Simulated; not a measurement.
**Run report: GeH$_{4}$SCl$_{2}$, molecular dynamics (part 1 of 5)**

- system: GeH$_{4}$SCl$_{2}$
- method: RKS B3LYP-D4/def2-SVP

It belongs to a series of runs on one base structure; here: dynamics from the highest image of the converged band. Figures and captions count atoms from 1; the log counts them from 0 in places.

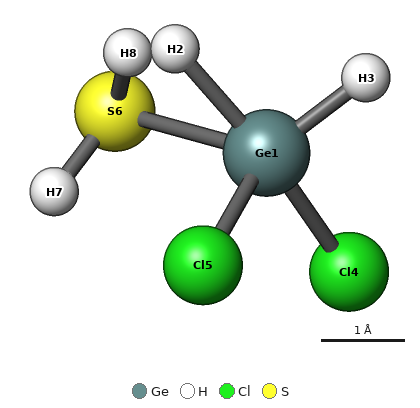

Figure 1. The input geometry (ball-and-stick view, seen at a tilt; atoms are numbered from 1 in the order of the input). Sticks mark near contacts. Bond lengths as drawn: Cl–Ge 2.17 to 2.22 Å, Ge–H 1.54 to 1.79 Å, Ge–S 2.58 Å and H–S 1.36 to 1.58 Å.

Input file:
```yaml
crystal:
  periodic: [false, false, false]
  atoms:
    - { symbol: Ge, position_ang: [-0.269142, 0.005966, -0.099944] }
    - { symbol: H, position_ang: [-0.190982, -0.801923, 1.495186] }
    - { symbol: H, position_ang: [1.167988, 0.529663, 0.098158] }
    - { symbol: Cl, position_ang: [-0.903007, 1.354478, -1.745981] }
    - { symbol: Cl, position_ang: [-0.625052, -1.926741, -1.026614] }
    - { symbol: S, position_ang: [-2.301279, 0.662219, 1.348043] }
    - { symbol: H, position_ang: [-2.949511, -0.398807, 0.808329] }
    - { symbol: H, position_ang: [-1.130713, -0.297652, 1.795523] }
basis:
  gaussian: { orbitals: def2-SVP }
hamiltonian:
  xc: b3lyp
  dispersion: d4
md:
  timestep: 0.5
  n_steps: 112
  ensemble: nve
  temperature: 300.0
  initial_velocities: maxwell_boltzmann
  seed: 7813
```

Launched with:
```bash
dft run input.yaml --threads 2 --pin off --max-ram 3072MiB --backend cpu --events-out ev --progress --plain --runs-dir out
```

Output:
```
Engine: dft, x86_64-unknown-linux-gnu
Functional definition: B3LYP
  parameter a0 = 0.2
  parameter ax = 0.72
  parameter ac = 0.81
  exchange = (1 - a0 - ax)*slater_x + ax*b88_x + a0*exact_x
  correlation = (1 - ac)*vwn_rpa_c + ac*lyp_c
1071 factors; integrals over basis functions are off by at most 3.0e-4 eV
mean field evaluation 1: about -92446.8904 eV, gradient 2.5e1 eV
mean field evaluation 2: about -92446.1409 eV, gradient 3.3e1 eV
mean field evaluation 4: about -92448.0572 eV, gradient 1.1e0 eV
mean field evaluation 8: about -92448.0722 eV, gradient 1.6e-2 eV
mean field -92448.07221191 eV, -3397.4039902337 hartree, gradient 6.0e-5 eV, S^2 0.000000; 0 other end points of the search recorded, 0 dependent functions left out
the calculation of the forces begins
reference -92448.07245997 eV, -3397.4039993498 hartree; 43, 43 occupied and 63, 63 virtual orbitals, 1071 factors
md step     0: t =     0.00 fs  T =   300.0 K  F+E_penalty+E_count = -92448.48670006 eV  E_kin = 0.232668 eV  conserved = -92448.25403206 eV  (25 SCF iters)
these checks for a lower state are left out or cut short: starts, cluster_reference, orbital_swaps, neighbouring_geometries, increment
1071 factors; integrals over basis functions are off by at most 3.1e-4 eV
mean field evaluation 16: about -92448.0557 eV, gradient 9.3e-1 eV
mean field -92448.06774766 eV, -3397.4038261756 hartree, gradient 9.8e-6 eV, S^2 0.000000; 0 other end points of the search recorded, 0 dependent functions left out
the calculation of the forces begins
reference -92448.06799633 eV, -3397.4038353138 hartree; 43, 43 occupied and 63, 63 virtual orbitals, 1071 factors
md step     1: t =     0.50 fs  T =   294.1 K  F+E_penalty+E_count = -92448.48206940 eV  E_kin = 0.228078 eV  conserved = -92448.25399171 eV  (31 SCF iters, 3 dispersion substeps)
[... from here on the SCF iterations and repeated set-up lines of each step are left out, up to the last step ...]
md step     2: t =     1.00 fs  T =   277.2 K  F+E_penalty+E_count = -92448.46885107 eV  E_kin = 0.215003 eV  conserved = -92448.25384850 eV  (31 SCF iters, 3 dispersion substeps)
md step     3: t =     1.50 fs  T =   252.4 K  F+E_penalty+E_count = -92448.44935565 eV  E_kin = 0.195730 eV  conserved = -92448.25362602 eV  (31 SCF iters, 3 dispersion substeps)
md step     4: t =     2.00 fs  T =   224.0 K  F+E_penalty+E_count = -92448.42710895 eV  E_kin = 0.173733 eV  conserved = -92448.25337602 eV  (31 SCF iters, 3 dispersion substeps)
md step     5: t =     2.50 fs  T =   197.1 K  F+E_penalty+E_count = -92448.40603938 eV  E_kin = 0.152875 eV  conserved = -92448.25316440 eV  (31 SCF iters, 3 dispersion substeps)
md step     6: t =     3.00 fs  T =   175.9 K  F+E_penalty+E_count = -92448.38945785 eV  E_kin = 0.136410 eV  conserved = -92448.25304792 eV  (24 SCF iters, 3 dispersion substeps)
md step     7: t =     3.50 fs  T =   162.7 K  F+E_penalty+E_count = -92448.37919491 eV  E_kin = 0.126145 eV  conserved = -92448.25304988 eV  (24 SCF iters, 3 dispersion substeps)
md step     8: t =     4.00 fs  T =   157.4 K  F+E_penalty+E_count = -92448.37525339 eV  E_kin = 0.122106 eV  conserved = -92448.25314689 eV  (24 SCF iters, 3 dispersion substeps)
md step     9: t =     4.50 fs  T =   158.4 K  F+E_penalty+E_count = -92448.37612256 eV  E_kin = 0.122833 eV  conserved = -92448.25328967 eV  (25 SCF iters, 3 dispersion substeps)
md step    10: t =     5.00 fs  T =   162.6 K  F+E_penalty+E_count = -92448.37953963 eV  E_kin = 0.126116 eV  conserved = -92448.25342316 eV  (32 SCF iters, 3 dispersion substeps)
md step    11: t =     5.50 fs  T =   167.4 K  F+E_penalty+E_count = -92448.38333838 eV  E_kin = 0.129830 eV  conserved = -92448.25350843 eV  (31 SCF iters, 3 dispersion substeps)
md step    12: t =     6.00 fs  T =   170.9 K  F+E_penalty+E_count = -92448.38605150 eV  E_kin = 0.132514 eV  conserved = -92448.25353718 eV  (31 SCF iters, 3 dispersion substeps)
md step    13: t =     6.50 fs  T =   172.3 K  F+E_penalty+E_count = -92448.38710882 eV  E_kin = 0.133591 eV  conserved = -92448.25351786 eV  (31 SCF iters, 3 dispersion substeps)
md step    14: t =     7.00 fs  T =   171.8 K  F+E_penalty+E_count = -92448.38672111 eV  E_kin = 0.133251 eV  conserved = -92448.25347000 eV  (30 SCF iters, 3 dispersion substeps)
md step    15: t =     7.50 fs  T =   170.4 K  F+E_penalty+E_count = -92448.38558831 eV  E_kin = 0.132175 eV  conserved = -92448.25341365 eV  (31 SCF iters, 3 dispersion substeps)
md step    16: t =     8.00 fs  T =   169.2 K  F+E_penalty+E_count = -92448.38459025 eV  E_kin = 0.131227 eV  conserved = -92448.25336298 eV  (30 SCF iters, 3 dispersion substeps)
md step    17: t =     8.50 fs  T =   169.2 K  F+E_penalty+E_count = -92448.38455512 eV  E_kin = 0.131230 eV  conserved = -92448.25332548 eV  (26 SCF iters, 3 dispersion substeps)
md step    18: t =     9.00 fs  T =   171.3 K  F+E_penalty+E_count = -92448.38613052 eV  E_kin = 0.132828 eV  conserved = -92448.25330260 eV  (30 SCF iters, 3 dispersion substeps)
md step    19: t =     9.50 fs  T =   175.9 K  F+E_penalty+E_count = -92448.38974094 eV  E_kin = 0.136447 eV  conserved = -92448.25329349 eV  (30 SCF iters, 3 dispersion substeps)
md step    20: t =    10.00 fs  T =   183.5 K  F+E_penalty+E_count = -92448.39558694 eV  E_kin = 0.142289 eV  conserved = -92448.25329804 eV  (30 SCF iters, 3 dispersion substeps)
md step    21: t =    10.50 fs  T =   193.8 K  F+E_penalty+E_count = -92448.40364439 eV  E_kin = 0.150327 eV  conserved = -92448.25331726 eV  (30 SCF iters, 3 dispersion substeps)
md step    22: t =    11.00 fs  T =   206.7 K  F+E_penalty+E_count = -92448.41364849 eV  E_kin = 0.160295 eV  conserved = -92448.25335336 eV  (30 SCF iters, 3 dispersion substeps)
md step    23: t =    11.50 fs  T =   221.4 K  F+E_penalty+E_count = -92448.42507597 eV  E_kin = 0.171671 eV  conserved = -92448.25340499 eV  (30 SCF iters, 3 dispersion substeps)
md step    24: t =    12.00 fs  T =   236.9 K  F+E_penalty+E_count = -92448.43718226 eV  E_kin = 0.183718 eV  conserved = -92448.25346397 eV  (30 SCF iters, 3 dispersion substeps)
md step    25: t =    12.50 fs  T =   252.3 K  F+E_penalty+E_count = -92448.44914973 eV  E_kin = 0.195637 eV  conserved = -92448.25351268 eV  (30 SCF iters, 3 dispersion substeps)
md step    26: t =    13.00 fs  T =   266.7 K  F+E_penalty+E_count = -92448.46036976 eV  E_kin = 0.206841 eV  conserved = -92448.25352894 eV  (30 SCF iters, 3 dispersion substeps)
md step    27: t =    13.50 fs  T =   280.2 K  F+E_penalty+E_count = -92448.47078303 eV  E_kin = 0.217287 eV  conserved = -92448.25349586 eV  (30 SCF iters, 3 dispersion substeps)
md step    28: t =    14.00 fs  T =   293.6 K  F+E_penalty+E_count = -92448.48111198 eV  E_kin = 0.227693 eV  conserved = -92448.25341860 eV  (30 SCF iters, 3 dispersion substeps)
md step    29: t =    14.50 fs  T =   308.7 K  F+E_penalty+E_count = -92448.49276862 eV  E_kin = 0.239438 eV  conserved = -92448.25333049 eV  (30 SCF iters, 3 dispersion substeps)
md step    30: t =    15.00 fs  T =   327.6 K  F+E_penalty+E_count = -92448.50733890 eV  E_kin = 0.254053 eV  conserved = -92448.25328632 eV  (30 SCF iters, 3 dispersion substeps)
md step    31: t =    15.50 fs  T =   351.3 K  F+E_penalty+E_count = -92448.52576747 eV  E_kin = 0.272431 eV  conserved = -92448.25333690 eV  (30 SCF iters, 3 dispersion substeps)
md step    32: t =    16.00 fs  T =   379.2 K  F+E_penalty+E_count = -92448.54761723 eV  E_kin = 0.294119 eV  conserved = -92448.25349837 eV  (30 SCF iters, 3 dispersion substeps)
md step    33: t =    16.50 fs  T =   408.9 K  F+E_penalty+E_count = -92448.57084697 eV  E_kin = 0.317112 eV  conserved = -92448.25373530 eV  (30 SCF iters, 3 dispersion substeps)
md step    34: t =    17.00 fs  T =   436.3 K  F+E_penalty+E_count = -92448.59235351 eV  E_kin = 0.338386 eV  conserved = -92448.25396789 eV  (30 SCF iters, 3 dispersion substeps)
md step    35: t =    17.50 fs  T =   457.8 K  F+E_penalty+E_count = -92448.60915968 eV  E_kin = 0.355056 eV  conserved = -92448.25410351 eV  (27 SCF iters, 3 dispersion substeps)
md step    36: t =    18.00 fs  T =   471.5 K  F+E_penalty+E_count = -92448.61978233 eV  E_kin = 0.365706 eV  conserved = -92448.25407679 eV  (30 SCF iters, 3 dispersion substeps)
md step    37: t =    18.50 fs  T =   478.7 K  F+E_penalty+E_count = -92448.62516433 eV  E_kin = 0.371278 eV  conserved = -92448.25388680 eV  (30 SCF iters, 3 dispersion substeps)
md step    38: t =    19.00 fs  T =   483.6 K  F+E_penalty+E_count = -92448.62864499 eV  E_kin = 0.375038 eV  conserved = -92448.25360659 eV  (29 SCF iters, 3 dispersion substeps)
md step    39: t =    19.50 fs  T =   491.9 K  F+E_penalty+E_count = -92448.63483619 eV  E_kin = 0.381482 eV  conserved = -92448.25335426 eV  (29 SCF iters, 3 dispersion substeps)
md step    40: t =    20.00 fs  T =   508.8 K  F+E_penalty+E_count = -92448.64785919 eV  E_kin = 0.394629 eV  conserved = -92448.25323044 eV  (29 SCF iters, 3 dispersion substeps)
md step    41: t =    20.50 fs  T =   537.2 K  F+E_penalty+E_count = -92448.66986335 eV  E_kin = 0.416602 eV  conserved = -92448.25326122 eV  (29 SCF iters, 3 dispersion substeps)
md step    42: t =    21.00 fs  T =   576.7 K  F+E_penalty+E_count = -92448.70063240 eV  E_kin = 0.447240 eV  conserved = -92448.25339242 eV  (29 SCF iters, 3 dispersion substeps)
md step    43: t =    21.50 fs  T =   625.1 K  F+E_penalty+E_count = -92448.73835457 eV  E_kin = 0.484814 eV  conserved = -92448.25354023 eV  (29 SCF iters, 3 dispersion substeps)
md step    44: t =    22.00 fs  T =   679.8 K  F+E_penalty+E_count = -92448.78085098 eV  E_kin = 0.527201 eV  conserved = -92448.25365012 eV  (29 SCF iters, 3 dispersion substeps)
md step    45: t =    22.50 fs  T =   738.4 K  F+E_penalty+E_count = -92448.82640162 eV  E_kin = 0.572678 eV  conserved = -92448.25372360 eV  (29 SCF iters, 3 dispersion substeps)
md step    46: t =    23.00 fs  T =   799.4 K  F+E_penalty+E_count = -92448.87378401 eV  E_kin = 0.619988 eV  conserved = -92448.25379599 eV  (29 SCF iters, 3 dispersion substeps)
md step    47: t =    23.50 fs  T =   861.2 K  F+E_penalty+E_count = -92448.92178990 eV  E_kin = 0.667889 eV  conserved = -92448.25390081 eV  (29 SCF iters, 3 dispersion substeps)
md step    48: t =    24.00 fs  T =   921.5 K  F+E_penalty+E_count = -92448.96875709 eV  E_kin = 0.714717 eV  conserved = -92448.25404021 eV  (29 SCF iters, 3 dispersion substeps)
md step    49: t =    24.50 fs  T =   977.8 K  F+E_penalty+E_count = -92449.01253829 eV  E_kin = 0.758353 eV  conserved = -92448.25418505 eV  (29 SCF iters, 3 dispersion substeps)
md step    50: t =    25.00 fs  T =  1027.2 K  F+E_penalty+E_count = -92449.05095569 eV  E_kin = 0.796671 eV  conserved = -92448.25428480 eV  (30 SCF iters, 3 dispersion substeps)
md step    51: t =    25.50 fs  T =  1067.9 K  F+E_penalty+E_count = -92449.08253420 eV  E_kin = 0.828239 eV  conserved = -92448.25429488 eV  (30 SCF iters, 3 dispersion substeps)
md step    52: t =    26.00 fs  T =  1099.8 K  F+E_penalty+E_count = -92449.10715878 eV  E_kin = 0.852963 eV  conserved = -92448.25419593 eV  (29 SCF iters, 3 dispersion substeps)
md step    53: t =    26.50 fs  T =  1124.8 K  F+E_penalty+E_count = -92449.12634912 eV  E_kin = 0.872343 eV  conserved = -92448.25400583 eV  (29 SCF iters, 3 dispersion substeps)
md step    54: t =    27.00 fs  T =  1146.5 K  F+E_penalty+E_count = -92449.14295793 eV  E_kin = 0.889176 eV  conserved = -92448.25378167 eV  (27 SCF iters, 3 dispersion substeps)
md step    55: t =    27.50 fs  T =  1169.1 K  F+E_penalty+E_count = -92449.16028377 eV  E_kin = 0.906680 eV  conserved = -92448.25360380 eV  (29 SCF iters, 3 dispersion substeps)
md step    56: t =    28.00 fs  T =  1195.7 K  F+E_penalty+E_count = -92449.18085175 eV  E_kin = 0.927307 eV  conserved = -92448.25354453 eV  (29 SCF iters, 3 dispersion substeps)
md step    57: t =    28.50 fs  T =  1227.1 K  F+E_penalty+E_count = -92449.20534157 eV  E_kin = 0.951712 eV  conserved = -92448.25362941 eV  (29 SCF iters, 3 dispersion substeps)
md step    58: t =    29.00 fs  T =  1261.5 K  F+E_penalty+E_count = -92449.23218674 eV  E_kin = 0.978361 eV  conserved = -92448.25382609 eV  (29 SCF iters, 3 dispersion substeps)
md step    59: t =    29.50 fs  T =  1294.6 K  F+E_penalty+E_count = -92449.25807738 eV  E_kin = 1.004026 eV  conserved = -92448.25405165 eV  (29 SCF iters, 3 dispersion substeps)
md step    60: t =    30.00 fs  T =  1321.7 K  F+E_penalty+E_count = -92449.27923529 eV  E_kin = 1.025033 eV  conserved = -92448.25420263 eV  (29 SCF iters, 3 dispersion substeps)
md step    61: t =    30.50 fs  T =  1339.4 K  F+E_penalty+E_count = -92449.29298987 eV  E_kin = 1.038795 eV  conserved = -92448.25419527 eV  (29 SCF iters, 3 dispersion substeps)
md step    62: t =    31.00 fs  T =  1347.5 K  F+E_penalty+E_count = -92449.29904373 eV  E_kin = 1.045040 eV  conserved = -92448.25400411 eV  (29 SCF iters, 3 dispersion substeps)
md step    63: t =    31.50 fs  T =  1349.0 K  F+E_penalty+E_count = -92449.29988158 eV  E_kin = 1.046204 eV  conserved = -92448.25367753 eV  (29 SCF iters, 3 dispersion substeps)
md step    64: t =    32.00 fs  T =  1349.7 K  F+E_penalty+E_count = -92449.30006455 eV  E_kin = 1.046735 eV  conserved = -92448.25332921 eV  (29 SCF iters, 3 dispersion substeps)
md step    65: t =    32.50 fs  T =  1355.8 K  F+E_penalty+E_count = -92449.30457611 eV  E_kin = 1.051485 eV  conserved = -92448.25309068 eV  (29 SCF iters, 3 dispersion substeps)
md step    66: t =    33.00 fs  T =  1371.7 K  F+E_penalty+E_count = -92449.31689268 eV  E_kin = 1.063840 eV  conserved = -92448.25305238 eV  (25 SCF iters, 3 dispersion substeps)
md step    67: t =    33.50 fs  T =  1398.2 K  F+E_penalty+E_count = -92449.33764475 eV  E_kin = 1.084421 eV  conserved = -92448.25322394 eV  (24 SCF iters, 3 dispersion substeps)
md step    68: t =    34.00 fs  T =  1432.4 K  F+E_penalty+E_count = -92449.36445022 eV  E_kin = 1.110913 eV  conserved = -92448.25353685 eV  (26 SCF iters, 3 dispersion substeps)
md step    69: t =    34.50 fs  T =  1468.6 K  F+E_penalty+E_count = -92449.39287633 eV  E_kin = 1.138989 eV  conserved = -92448.25388732 eV  (26 SCF iters, 3 dispersion substeps)
md step    70: t =    35.00 fs  T =  1500.5 K  F+E_penalty+E_count = -92449.41793544 eV  E_kin = 1.163747 eV  conserved = -92448.25418827 eV  (26 SCF iters, 3 dispersion substeps)
md step    71: t =    35.50 fs  T =  1522.8 K  F+E_penalty+E_count = -92449.43540776 eV  E_kin = 1.181020 eV  conserved = -92448.25438746 eV  (28 SCF iters, 3 dispersion substeps)
md step    72: t =    36.00 fs  T =  1532.0 K  F+E_penalty+E_count = -92449.44265710 eV  E_kin = 1.188196 eV  conserved = -92448.25446065 eV  (28 SCF iters, 3 dispersion substeps)
md step    73: t =    36.50 fs  T =  1527.4 K  F+E_penalty+E_count = -92449.43900533 eV  E_kin = 1.184605 eV  conserved = -92448.25440051 eV  (29 SCF iters, 3 dispersion substeps)
md step    74: t =    37.00 fs  T =  1510.7 K  F+E_penalty+E_count = -92449.42586185 eV  E_kin = 1.171657 eV  conserved = -92448.25420513 eV  (25 SCF iters, 3 dispersion substeps)
md step    75: t =    37.50 fs  T =  1486.5 K  F+E_penalty+E_count = -92449.40672823 eV  E_kin = 1.152843 eV  conserved = -92448.25388473 eV  (29 SCF iters, 3 dispersion substeps)
md step    76: t =    38.00 fs  T =  1461.5 K  F+E_penalty+E_count = -92449.38698815 eV  E_kin = 1.133511 eV  conserved = -92448.25347723 eV  (29 SCF iters, 3 dispersion substeps)
md step    77: t =    38.50 fs  T =  1444.4 K  F+E_penalty+E_count = -92449.37327171 eV  E_kin = 1.120215 eV  conserved = -92448.25305684 eV  (28 SCF iters, 3 dispersion substeps)
md step    78: t =    39.00 fs  T =  1443.5 K  F+E_penalty+E_count = -92449.37225898 eV  E_kin = 1.119527 eV  conserved = -92448.25273205 eV  (28 SCF iters, 3 dispersion substeps)
md step    79: t =    39.50 fs  T =  1465.3 K  F+E_penalty+E_count = -92449.38902082 eV  E_kin = 1.136411 eV  conserved = -92448.25261010 eV  (28 SCF iters, 3 dispersion substeps)
md step    80: t =    40.00 fs  T =  1512.0 K  F+E_penalty+E_count = -92449.42537161 eV  E_kin = 1.172609 eV  conserved = -92448.25276219 eV  (28 SCF iters, 3 dispersion substeps)
md step    81: t =    40.50 fs  T =  1580.4 K  F+E_penalty+E_count = -92449.47883832 eV  E_kin = 1.225657 eV  conserved = -92448.25318131 eV  (28 SCF iters, 3 dispersion substeps)
md step    82: t =    41.00 fs  T =  1662.0 K  F+E_penalty+E_count = -92449.54277714 eV  E_kin = 1.288997 eV  conserved = -92448.25378052 eV  (28 SCF iters, 3 dispersion substeps)
md step    83: t =    41.50 fs  T =  1744.9 K  F+E_penalty+E_count = -92449.60770710 eV  E_kin = 1.353289 eV  conserved = -92448.25441858 eV  (28 SCF iters, 3 dispersion substeps)
md step    84: t =    42.00 fs  T =  1816.2 K  F+E_penalty+E_count = -92449.66347867 eV  E_kin = 1.408534 eV  conserved = -92448.25494488 eV  (28 SCF iters, 3 dispersion substeps)
md step    85: t =    42.50 fs  T =  1865.0 K  F+E_penalty+E_count = -92449.70162033 eV  E_kin = 1.446383 eV  conserved = -92448.25523776 eV  (29 SCF iters, 3 dispersion substeps)
md step    86: t =    43.00 fs  T =  1885.1 K  F+E_penalty+E_count = -92449.71725883 eV  E_kin = 1.462031 eV  conserved = -92448.25522748 eV  (29 SCF iters, 3 dispersion substeps)
md step    87: t =    43.50 fs  T =  1876.5 K  F+E_penalty+E_count = -92449.71022705 eV  E_kin = 1.455316 eV  conserved = -92448.25491068 eV  (29 SCF iters, 3 dispersion substeps)
```

Run time: the B3LYP-D4/def2-SVP dynamics run behind this (8 atoms in its input) took 7.7 min of wall time on 2 threads of Intel Xeon Platinum 8259CL (Skylake/Cascade Lake), with a peak memory of 0.29 GiB. The host was shared with other jobs. The program was a development build.
